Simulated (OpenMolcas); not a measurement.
## Run report: MoN4H8, single-point calculation (part 1 of 3)

MoN4H8 (Mo(NH2)4), multiplicity 5, SMILES [NH2][Mo]([NH2])([NH2])[NH2], computed with NEVPT2/ANO-RCC-VDZ, DKH2 (OpenMolcas 26.06).

The geometry is that of the parent species in another charge or spin state. The geometry comes from this level: GFN2-xTB.

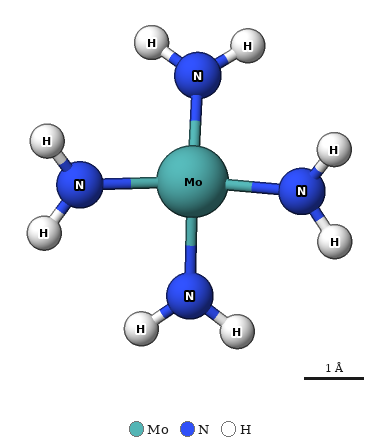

*The structure as given in the input (ball-and-stick view, seen on its broad side). Sticks mark near contacts.*

## Key numbers

| quantity | value |
| --- | --- |
| outcome | converged |
| total energy | −4268.760924 hartree |
| basis functions | 88 |
| hardware | 1 thread of Arm Neoverse V2, 24 GiB of memory available, shared host |
| wall time | 15 s |
| peak memory | 0.29 GiB |

## Input file
```
* H8MoN4 NEVPT2
>>> EXPORT MOLCAS_PRINT=2

&gateway
 coord
 13
 angstrom
 Mo       0.018880       0.106070       0.015980
 N       -0.776290      -0.074320       1.779850
 H       -1.177020      -0.919260       2.187700
 H       -0.715930       0.605450       2.540280
 N        1.516780      -0.002170      -1.217130
 H        2.251760       0.697850      -1.336480
 H        1.823140      -0.824950      -1.737170
 N       -0.445160       1.955220      -0.294460
 H       -0.167340       2.521910      -1.098350
 H       -1.149110       2.496530       0.210030
 N       -0.274870      -1.808740      -0.251790
 H        0.037540      -2.360730      -1.050640
 H       -0.942370      -2.392850       0.252160
 basis=ANO-RCC-VDZ
 group=NoSym
 ricd

&seward

&rasscf
 fileorb=$CurrDir/step2.RasOrb
 spin=5
 nactel=6 0 0
 inactive=36
 ras2=7
 orblisting=Few
 orbappear=Compact

&caspt2
 sc-nevpt2
```

Launch command:
```bash
export MOLCAS_MEM=1860
pymolcas step10.input > step10.log
```

## What the program printed
```
--- Start Module: gateway ---

                                              &GATEWAY

                       available to each process: 1.9 GB of memory, 1 thread

++    Symmetry information:
      ---------------------

                    Character Table for C1

                             E
                    a        1  x, y, xy, Rz, z, xz, Ry, yz, Rx, I
--

++    Basis set information:
      ----------------------

      Basis set label: MO.ANO-RCC...6S5P3D.

      Electronic valence basis set:
      ------------------
      Associated Effective Charge  42.000000 au
      Associated Actual Charge     42.000000 au
      Nuclear Model: Point charge

      Shell  nPrim  nBasis  Cartesian Spherical Contaminant
         s      21       6        X
         p      18       5        X
         d      13       3                 X

      Basis set label: N.ANO-RCC...3S2P.

      Electronic valence basis set:
      ------------------
      Associated Effective Charge   7.000000 au
      Associated Actual Charge      7.000000 au
      Nuclear Model: Point charge

      Shell  nPrim  nBasis  Cartesian Spherical Contaminant
         s      14       3        X
         p       9       2        X

      Basis set label: H.ANO-RCC...2S.

      Electronic valence basis set:
      ------------------
      Associated Effective Charge   1.000000 au
      Associated Actual Charge      1.000000 au
      Nuclear Model: Point charge

      Shell  nPrim  nBasis  Cartesian Spherical Contaminant
         s       8       2        X

      Basis set label: N.ANO-RCC...3S2P.

      Electronic valence basis set:
      ------------------
      Associated Effective Charge   7.000000 au
      Associated Actual Charge      7.000000 au
      Nuclear Model: Point charge

      Shell  nPrim  nBasis  Cartesian Spherical Contaminant
         s      14       3        X
         p       9       2        X

      Basis set label: H.ANO-RCC...2S.

      Electronic valence basis set:
      ------------------
      Associated Effective Charge   1.000000 au
      Associated Actual Charge      1.000000 au
      Nuclear Model: Point charge

      Shell  nPrim  nBasis  Cartesian Spherical Contaminant
         s       8       2        X

      Basis set label: N.ANO-RCC...3S2P.

      Electronic valence basis set:
      ------------------
      Associated Effective Charge   7.000000 au
      Associated Actual Charge      7.000000 au
      Nuclear Model: Point charge

      Shell  nPrim  nBasis  Cartesian Spherical Contaminant
         s      14       3        X
         p       9       2        X

      Basis set label: H.ANO-RCC...2S.

      Electronic valence basis set:
      ------------------
      Associated Effective Charge   1.000000 au
      Associated Actual Charge      1.000000 au
      Nuclear Model: Point charge

      Shell  nPrim  nBasis  Cartesian Spherical Contaminant
         s       8       2        X

      Basis set label: N.ANO-RCC...3S2P.

      Electronic valence basis set:
      ------------------
      Associated Effective Charge   7.000000 au
      Associated Actual Charge      7.000000 au
      Nuclear Model: Point charge

      Shell  nPrim  nBasis  Cartesian Spherical Contaminant
         s      14       3        X
         p       9       2        X

      Basis set label: H.ANO-RCC...2S.

      Electronic valence basis set:
      ------------------
      Associated Effective Charge   1.000000 au
      Associated Actual Charge      1.000000 au
      Nuclear Model: Point charge

      Shell  nPrim  nBasis  Cartesian Spherical Contaminant
         s       8       2        X
--

++    Molecular structure info:
      -------------------------

                    ************************************************
                    **** Cartesian Coordinates / bohr, angstrom ****
                    ************************************************

     Center  Label                x              y              z                     x              y              z
        1      MO1              0.035678       0.200443       0.030198              0.018880       0.106070       0.015980
        2      N2              -1.466975      -0.140444       3.363429             -0.776290      -0.074320       1.779850
        3      H3              -2.224245      -1.737150       4.134154             -1.177020      -0.919260       2.187700
        4      H4              -1.352912       1.144135       4.800433             -0.715930       0.605450       2.540280
        5      N5               2.866299      -0.004101      -2.300042              1.516780      -0.002170      -1.217130
        6      H6               4.255210       1.318745      -2.525581              2.251760       0.697850      -1.336480
        7      H7               3.445235      -1.558930      -3.282776              1.823140      -0.824950      -1.737170
        8      N8              -0.841230       3.694830      -0.556449             -0.445160       1.955220      -0.294460
        9      H9              -0.316227       4.765719      -2.075581             -0.167340       2.521910      -1.098350
       10      H10             -2.171503       4.717758       0.396899             -1.149110       2.496530       0.210030
       11      N11             -0.519429      -3.418023      -0.475814             -0.274870      -1.808740      -0.251790
       12      H12              0.070940      -4.461133      -1.985422              0.037540      -2.360730      -1.050640
       13      H13             -1.780821      -4.521831       0.476513             -0.942370      -2.392850       0.252160

                    ***************************************
                    *    InterNuclear Distances / bohr    *
                    ***************************************

               1 MO1           2 N2            3 H3            4 H4            5 N5            6 H6
    1 MO1      0.000000
    2 N2       3.672139        0.000000
    3 H3       5.069909        1.927937        0.000000
    4 H4       5.057063        1.930838        3.083010        0.000000
    5 N5       3.672094        7.132374        8.385462        8.338881        0.000000
    6 H6       5.058365        8.339849        9.781304        9.227784        1.931285        0.000000
    7 H7       5.069148        8.385341        9.337324        9.780953        1.928322        3.083896
    8 N8       3.650187        5.519631        7.308960        5.955170        5.519781        5.957933
    9 H9       5.039830        7.414681        9.191770        7.840291        5.738470        5.743010
   10 H10      5.041057        5.735747        7.458933        5.729921        7.412752        7.835612
   11 N11      3.695604        5.136162        5.194568        7.024725        5.142551        7.031052
   12 H12      5.078805        7.045832        7.080761        8.915953        5.270498        7.155898
   13 H13      5.079246        5.256361        4.618377        7.140207        7.050878        8.919561

               7 H7            8 N8            9 H9           10 H10          11 N11          12 H12
    7 H7       0.000000
    8 N8       7.308121        0.000000
    9 H9       7.457017        1.931371        0.000000
   10 H10      9.191548        1.929994        3.091522        0.000000
   11 N11      5.201329        7.120586        8.341114        8.347569        0.000000
   12 H12      4.635923        8.330292        9.235412        9.744539        1.927571        0.000000
   13 H13      7.086798        8.334469        9.742526        9.248188        1.927804        3.081206

              13 H13
   13 H13      0.000000

                    *******************************************
                    *    InterNuclear Distances / angstrom    *
                    *******************************************

               1 MO1           2 N2            3 H3            4 H4            5 N5            6 H6
    1 MO1      0.000000
    2 N2       1.943212        0.000000
    3 H3       2.682880        1.020220        0.000000
    4 H4       2.676082        1.021756        1.631459        0.000000
    5 N5       1.943188        3.774290        4.437396        4.412746        0.000000
    6 H6       2.676771        4.413258        5.176043        4.883133        1.021992        0.000000
    7 H7       2.682478        4.437332        4.941099        5.175857        1.020424        1.631928
    8 N8       1.931596        2.920863        3.867735        3.151340        2.920942        3.152802
    9 H9       2.666963        3.923680        4.864075        4.148903        3.036667        3.039070
   10 H10      2.667612        3.035226        3.947098        3.032143        3.922659        4.146427
   11 N11      1.955630        2.717940        2.748847        3.717325        2.721321        3.720673
   12 H12      2.687588        3.728493        3.746977        4.718119        2.789028        3.786738
   13 H13      2.687821        2.781546        2.443940        3.778435        3.731164        4.720029

               7 H7            8 N8            9 H9           10 H10          11 N11          12 H12
    7 H7       0.000000
    8 N8       3.867291        0.000000
    9 H9       3.946083        1.022037        0.000000
   10 H10      4.863958        1.021309        1.635963        0.000000
   11 N11      2.752425        3.768052        4.413927        4.417343        0.000000
   12 H12      2.453225        4.408201        4.887169        5.156588        1.020027        0.000000
   13 H13      3.750172        4.410411        5.155523        4.893930        1.020150        1.630504

              13 H13
   13 H13      0.000000

                    **************************************
                    *    Valence Bond Angles / degree    *
                    **************************************
                          Atom centers                 Phi
                      3 H3       2 N2       4 H4       106.06
                      6 H6       5 N5       7 H7       106.07
                      9 H9       8 N8      10 H10      106.38
                     12 H12     11 N11     13 H13      106.11
--

            Nuclear Potential Energy            495.28345641 au

--- Stop Module: gateway /rc=_RC_ALL_IS_WELL_ ---
--- Module gateway spent 3 seconds ---

--- Start Module: seward ---

                                              &SEWARD

                       available to each process: 1.9 GB of memory, 1 thread

               SEWARD will generate:
                  Multipole Moment integrals up to order  2
                  Kinetic Energy integrals
                  Nuclear Attraction integrals (point charge)
                  One-Electron Hamiltonian integrals
                  Velocity integrals
                  Relativistic Douglas-Kroll-Hess integrals:
                    - Parametrization         : EXP
                    - DKH order of Hamiltonian: 2
                    - DKH order of Properties : 0
                         - multipole moment operators
                         - electric potential operators
                         - contact operators
                  Orbital angular momentum around (  0.0244   0.1305   0.0206 )
                  Velocity quadrupole around (  0.0244   0.1305   0.0206 )
                  Atomic mean-field integrals
                  RI decomposed two-electron repulsion integrals stored Cholesky style
                   - acCD auxiliary basis
                   - CD Threshold:   1.00E-04

                   Integrals are discarded if absolute value <: 1.00E-14
                   Integral cutoff threshold is set to       <: 1.00E-16

            Nuclear Potential Energy            495.28345641 au

      Basis set specifications :
      Symmetry species         a
      Basis functions           88

--- Stop Module: seward /rc=_RC_ALL_IS_WELL_ ---
--- Module seward spent 2 seconds ---

--- Start Module: rasscf ---

                                              &RASSCF

                       available to each process: 1.9 GB of memory, 1 thread

      Header of the ONEINT file:
      --------------------------

      OrdInt status: non-squared

      Cartesian coordinates in angstrom:
      -----------------------------------------------------
      No.  Label        X            Y            Z
      -----------------------------------------------------
       1   MO1        0.01888000   0.10607000   0.01598000
       2   N2        -0.77629000  -0.07432000   1.77985000
       3   H3        -1.17702000  -0.91926000   2.18770000
       4   H4        -0.71593000   0.60545000   2.54028000
       5   N5         1.51678000  -0.00217000  -1.21713000
       6   H6         2.25176000   0.69785000  -1.33648000
       7   H7         1.82314000  -0.82495000  -1.73717000
       8   N8        -0.44516000   1.95522000  -0.29446000
       9   H9        -0.16734000   2.52191000  -1.09835000
      10   H10       -1.14911000   2.49653000   0.21003000
      11   N11       -0.27487000  -1.80874000  -0.25179000
      12   H12        0.03754000  -2.36073000  -1.05064000
      13   H13       -0.94237000  -2.39285000   0.25216000
      -----------------------------------------------------
      Nuclear repulsion energy =  495.28345641

++    Wave function specifications:
      -----------------------------

      Number of closed shell electrons          72
      Number of electrons in active shells       6
      Max number of holes in RAS1 space          0
      Max nr of electrons in RAS3 space          0
      Number of inactive orbitals               36
      Number of active orbitals                  7
      Number of secondary orbitals              45
      Spin quantum number                      2.0
      State symmetry                             1
--

++    Orbital specifications:
      -----------------------

      Symmetry species                           1
                                                 a
      Frozen orbitals                            0
      Inactive orbitals                         36
      Active orbitals                            7
      RAS1 orbitals                              0
      RAS2 orbitals                              7
      RAS3 orbitals                              0
      Secondary orbitals                        45
      Deleted orbitals                           0
      Number of basis functions                 88
--

++    CI expansion specifications:
      ----------------------------

      Number of CSFs                           140
      Number of determinants                   147
      Number of root(s) required                 1
      Root chosen for geometry opt.              1
      CI root used                               1

      highest root included in the CI            1
      max. size of the explicit Hamiltonian    140
--

++    Optimization specifications:
      ----------------------------

      RASSCF algorithm: LK RI/DF
      Maximum number of macro iterations       200
      Maximum number of SX iterations          100
      Threshold for RASSCF energy            1.000E-08
      Threshold for max MO rotation          1.000E-01
      Threshold for max BLB element          1.000E-04
      Level shift parameter                  5.000E-01
      Make Quasi-Newton update
--

      The MO-coefficients are taken from the file:
      step2.RasOrb
      Title: RASSCF average (pseudo-natural) orbitals

      Total molecular charge    0.00

      ************************************************************************************************************************
      *                                            Wave function control section                                             *
      ************************************************************************************************************************

                                         RASSCF iterations: Energy and convergence statistics
                                         ----------------------------------------------------
```
